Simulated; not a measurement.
# Mg started on a Ba site and an F vacancy in perovskite LiBaF3, 39 atoms, charge −1

Wanted: geometry and frontier levels of the defect cell, compared across PBEsol and r²SCAN.

All numbers are computed with an electronic-structure code (PAW, plane waves).

### Step 1. Starting point

39 atoms (7 Ba, 1 Mg, 8 Li, 23 F); a = 7.917 Å, b = 7.917 Å, c = 7.917 Å, α = 90.00°, β = 90.00°, γ = 90.00°. All atoms were shaken off their sites by about 0.02 Å along each axis. Defect site 1: (0.500, 0.500, 0.500). Defect site 2: (0.250, 0.250, 0.000).

Steps to follow: (2) PBEsol relaxation at the single k point (¼, ¼, ¼), on 7 threads of Arm Neoverse-V2; (3) r²SCAN single point at the single k point (¼, ¼, ¼), on 7 threads of Arm Neoverse-V2.

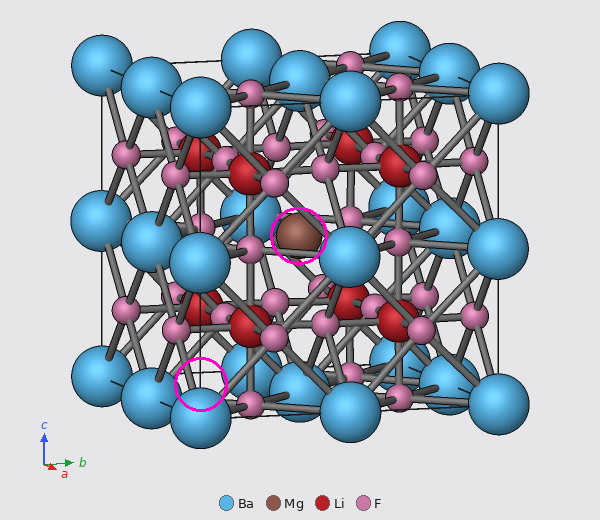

Start, viewed slightly off an axis; barium blue, magnesium brown, lithium red, fluorine pink. Rings mark the defect. Atoms on faces are repeated.

### Step 2. Relaxation of the positions (PBEsol)

The input, in.yaml:

```yaml
crystal:
  lattice:
    - [7.917162, 0.000000, 0.000000]
    - [0.000000, 7.917162, 0.000000]
    - [0.000000, 0.000000, 7.917162]
  atoms:
    - { symbol: Ba, position: [0.997910, 0.002036, 0.002296] }
    - { symbol: Ba, position: [0.003218, 0.997463, 0.503222] }
    - { symbol: Ba, position: [0.000776, 0.503297, 0.999678] }
    - { symbol: Ba, position: [0.000066, 0.500460, 0.499433] }
    - { symbol: Ba, position: [0.498733, 0.002284, 0.998986] }
    - { symbol: Ba, position: [0.500936, 0.002830, 0.502283] }
    - { symbol: Ba, position: [0.497002, 0.500532, 0.997732] }
    - { symbol: Mg, position: [0.499398, 0.497606, 0.500306] }
    - { symbol: Li, position: [0.245845, 0.253990, 0.249270] }
    - { symbol: Li, position: [0.247167, 0.248150, 0.746875] }
    - { symbol: Li, position: [0.246414, 0.747323, 0.246311] }
    - { symbol: Li, position: [0.253149, 0.754976, 0.753987] }
    - { symbol: Li, position: [0.749617, 0.250741, 0.254532] }
    - { symbol: Li, position: [0.750669, 0.247988, 0.745257] }
    - { symbol: Li, position: [0.750103, 0.746714, 0.249693] }
    - { symbol: Li, position: [0.751119, 0.752252, 0.748367] }
    - { symbol: F, position: [0.250859, 0.250262, 0.504019] }
    - { symbol: F, position: [0.252795, 0.751067, 0.002829] }
    - { symbol: F, position: [0.253455, 0.749591, 0.505460] }
    - { symbol: F, position: [0.749459, 0.251935, 0.000956] }
    - { symbol: F, position: [0.750976, 0.250887, 0.500509] }
    - { symbol: F, position: [0.750271, 0.750871, 0.000538] }
    - { symbol: F, position: [0.751207, 0.746707, 0.502386] }
    - { symbol: F, position: [0.002273, 0.247088, 0.250218] }
    - { symbol: F, position: [0.999880, 0.248941, 0.748330] }
    - { symbol: F, position: [0.998801, 0.741475, 0.251705] }
    - { symbol: F, position: [0.998362, 0.747781, 0.750019] }
    - { symbol: F, position: [0.500043, 0.246871, 0.250159] }
    - { symbol: F, position: [0.499308, 0.252008, 0.753273] }
    - { symbol: F, position: [0.495320, 0.752316, 0.255254] }
    - { symbol: F, position: [0.499374, 0.750432, 0.744527] }
    - { symbol: F, position: [0.252936, 0.998890, 0.249135] }
    - { symbol: F, position: [0.247873, 0.000404, 0.748840] }
    - { symbol: F, position: [0.244427, 0.500710, 0.251029] }
    - { symbol: F, position: [0.249409, 0.503524, 0.750877] }
    - { symbol: F, position: [0.747540, 0.003185, 0.252191] }
    - { symbol: F, position: [0.746191, 0.001533, 0.750182] }
    - { symbol: F, position: [0.752274, 0.501228, 0.250328] }
    - { symbol: F, position: [0.752840, 0.500551, 0.749629] }
  symmetry: { detect: false }
kpoints:
  mp_grid: { grid: [1, 1, 1], shift: [0.25, 0.25, 0.25] }
hamiltonian:
  xc: pbesol
total_charge: -1
scf:
  occupations: { method: fermi_dirac, width: 0.01 }
relax:
  f_tol: 0.03
  max_steps: 80
  escape_saddle: false
  adjacent_minimum: "off"
output:
  forces: true
  eigenvalues: true
  populations: true
  charged_corrections: { epsilon: 12 }
```

Command:

```console
> dft run in.yaml --threads 7 --pin off --max-ram 13300MiB --runs-dir r --events-out ev --progress --plain
```

From the report of the run (the log itself wasn't saved):

| item | value |
| --- | --- |
| plane waves | 9771 |
| k points | 1 |
| bands | 172 |
| electrons | 266 |
| SCF iterations of the last step | 7 |
| free energy (eV) | -63041.3550 |
| E at zero smearing (eV) | -63041.3550 |
| Fermi energy (eV) | 10.390 |
| largest force (eV/Å) | 0.025 on atom 1 |
| monopole term (eV) | 0.215 |

It took 29 s on 7 threads of Arm Neoverse-V2, shared host; peak memory 1 GiB.

Step by step:

| accepted step | energy change (eV) | largest force component (eV/Å) | SCF cycles |
| --- | --- | --- | --- |
| 1 | 0.000 | 0.407 | 11 |
| 2 | -0.189 | 1.139 | 10 |
| 3 | -0.776 | 0.713 | 7 |
| 4 | -1.056 | 0.654 | 7 |
| 5 | -1.308 | 0.155 | 6 |
| 6 | -1.338 | 0.188 | 7 |
| 7 | -1.381 | 0.075 | 7 |
| 8 | -1.391 | 0.051 | 7 |
| 9 | -1.395 | 0.033 | 7 |
| 10 | -1.397 | 0.022 | 7 |

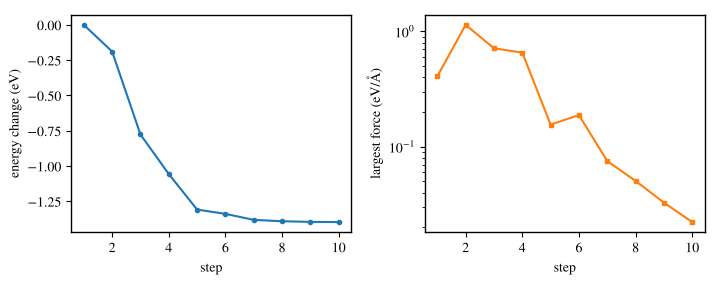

Energy and largest force component along the relaxation.

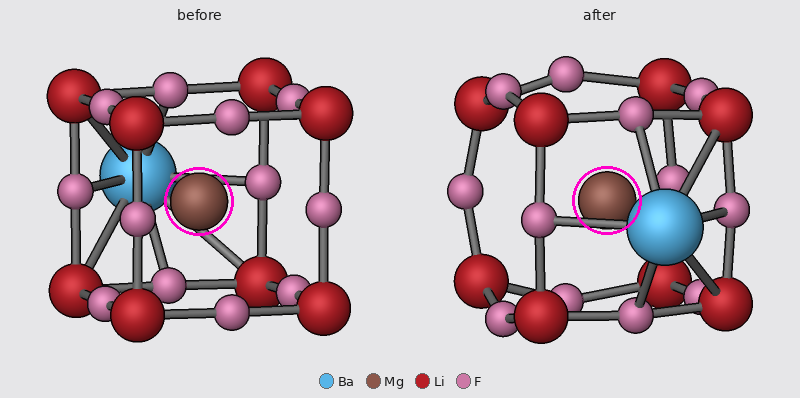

Close-up of the defect before (left) and after (right) the relaxation. The placed atom is ringed.

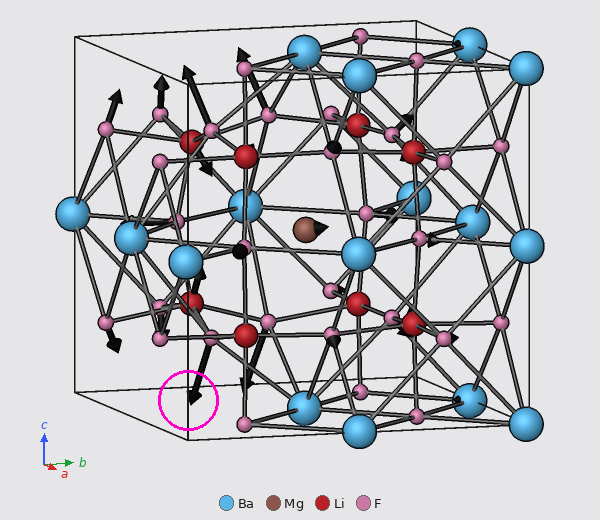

The relaxed cell; black arrows show the larger shifts of the atoms, drawn 5 times longer.

The shell about the placed atom Mg8 (Å):

| atom | before (Å) | after (Å) | own shift (Å) |
| --- | --- | --- | --- |
| F23 | 2.804 | 2.797 | 0.110 |
| F31 | 2.783 | 2.853 | 0.145 |
| F39 | 2.815 | 2.854 | 0.104 |
| F38 | 2.815 | 2.877 | 0.100 |
| F30 | 2.799 | 2.877 | 0.133 |
| F21 | 2.790 | 3.003 | 0.214 |
| F19 | 2.788 | 3.003 | 0.238 |
| F35 | 2.803 | 3.127 | 0.339 |

At the single k point (¼, ¼, ¼) the filled levels end at 9.490 eV and the empty ones begin at 11.289 eV, a spacing of 1.80 eV.

### Step 3. r²SCAN on the final geometry

The input, in.yaml:

```yaml
crystal:
  lattice:
    - [7.917162, 0.000000, 0.000000]
    - [0.000000, 7.917162, 0.000000]
    - [0.000000, 0.000000, 7.917162]
  atoms:
    - { symbol: Ba, position: [0.993171, 0.993731, 0.000176] }
    - { symbol: Ba, position: [0.995177, 0.995665, 0.500911] }
    - { symbol: Ba, position: [0.989377, 0.506512, 0.001089] }
    - { symbol: Ba, position: [0.000384, 0.500123, 0.500979] }
    - { symbol: Ba, position: [0.505847, 0.989833, 0.000879] }
    - { symbol: Ba, position: [0.499559, 0.000657, 0.501067] }
    - { symbol: Ba, position: [0.504885, 0.505534, 0.001484] }
    - { symbol: Mg, position: [0.508498, 0.508774, 0.502655] }
    - { symbol: Li, position: [0.256278, 0.256649, 0.273232] }
    - { symbol: Li, position: [0.256961, 0.257530, 0.727043] }
    - { symbol: Li, position: [0.253495, 0.746329, 0.249444] }
    - { symbol: Li, position: [0.253708, 0.746004, 0.751710] }
    - { symbol: Li, position: [0.745770, 0.254059, 0.249380] }
    - { symbol: Li, position: [0.745831, 0.254387, 0.751775] }
    - { symbol: Li, position: [0.745307, 0.745905, 0.259138] }
    - { symbol: Li, position: [0.745253, 0.745662, 0.742382] }
    - { symbol: F, position: [0.224237, 0.224588, 0.500253] }
    - { symbol: F, position: [0.247369, 0.754735, 0.000597] }
    - { symbol: F, position: [0.238395, 0.775130, 0.500461] }
    - { symbol: F, position: [0.754275, 0.247518, 0.000675] }
    - { symbol: F, position: [0.775300, 0.239232, 0.500689] }
    - { symbol: F, position: [0.752394, 0.752967, 0.000313] }
    - { symbol: F, position: [0.758380, 0.758522, 0.500724] }
    - { symbol: F, position: [0.008524, 0.247009, 0.229177] }
    - { symbol: F, position: [0.008854, 0.247088, 0.772341] }
    - { symbol: F, position: [0.000649, 0.750237, 0.252048] }
    - { symbol: F, position: [0.000634, 0.750733, 0.749271] }
    - { symbol: F, position: [0.486818, 0.238613, 0.208784] }
    - { symbol: F, position: [0.487903, 0.238913, 0.790523] }
    - { symbol: F, position: [0.500008, 0.763193, 0.243273] }
    - { symbol: F, position: [0.500043, 0.763663, 0.757239] }
    - { symbol: F, position: [0.246271, 0.008809, 0.229291] }
    - { symbol: F, position: [0.247068, 0.009089, 0.771804] }
    - { symbol: F, position: [0.238355, 0.487256, 0.208888] }
    - { symbol: F, position: [0.237564, 0.488993, 0.789364] }
    - { symbol: F, position: [0.749886, 0.001086, 0.252476] }
    - { symbol: F, position: [0.749391, 0.001291, 0.748834] }
    - { symbol: F, position: [0.762602, 0.500460, 0.242996] }
    - { symbol: F, position: [0.763575, 0.500420, 0.757256] }
  symmetry: { detect: false }
kpoints:
  mp_grid: { grid: [1, 1, 1], shift: [0.25, 0.25, 0.25] }
hamiltonian:
  xc: r2scan
total_charge: -1
scf:
  occupations: { method: fermi_dirac, width: 0.01 }
output:
  forces: true
  eigenvalues: true
  populations: true
  charged_corrections: { epsilon: 12 }
  eigenstates: { kpoints: [[0.25, 0.25, 0.25]], e_range: [-6.0, 6.0], localisation: true }
```

Command:

```console
> dft run in.yaml --threads 7 --pin off --max-ram 13300MiB --runs-dir r --events-out ev --progress --plain
```

The log of this run was not kept. Its report gave:

| item | value |
| --- | --- |
| plane waves | 12557 |
| k points | 1 |
| bands | 172 |
| electrons | 266 |
| SCF iterations | 9 |
| free energy (eV) | -64006.9144 |
| E at zero smearing (eV) | -64006.9144 |
| Fermi energy (eV) | 10.566 |
| largest force (eV/Å) | 0.143 on atom 6 |
| monopole term (eV) | 0.215 |

It took 12 s on 7 threads of Arm Neoverse-V2, shared host; peak memory 1.8 GiB.

Top filled level 9.646 eV, lowest empty level 11.485 eV: 1.84 eV apart at the single k point (¼, ¼, ¼).

The states next to the gap (eigenstates.tsv), from the top filled level:

| level (eV) | spin | filling | atoms sharing it | main element | its share | largest atom |
| --- | --- | --- | --- | --- | --- | --- |
| 0.00 | both | 2.00 | 3.3 | Mg | 0.54 | Mg8 (0.54) |
| 1.84 | both | 0.00 | 15.8 | F | 0.49 | Ba1 (0.11) |

On these atoms r²SCAN leaves forces up to 0.14 eV/Å (on Ba6), as they were relaxed at another level of theory (and may have been on other k points).

### Step 4. Outcome

| level | time | top filled to lowest empty (eV) |
| --- | --- | --- |
| PBEsol, relaxation | 29 s (7 CPU threads) | 1.80 |
| r²SCAN | 12 s (7 CPU threads) | 1.84 |

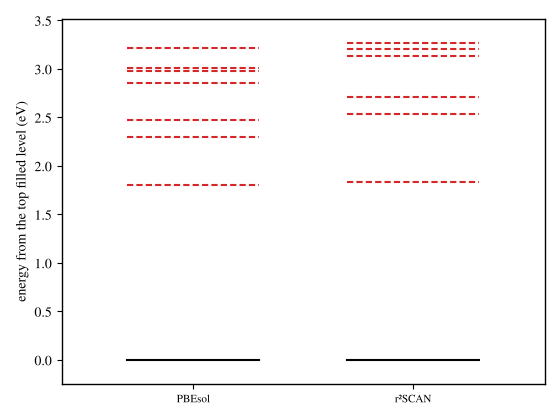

Levels near the gap by PBEsol, r²SCAN: filled black, empty red and dashed.

| quantity | value |
| --- | --- |
| relaxation | 10 recorded steps, 1.40 eV gained |
| largest shift | 0.35 Å (F34 and others alike) |

**In words.** Relaxation gains 1.40 eV, with shifts up to 0.35 Å (F34 and others alike).
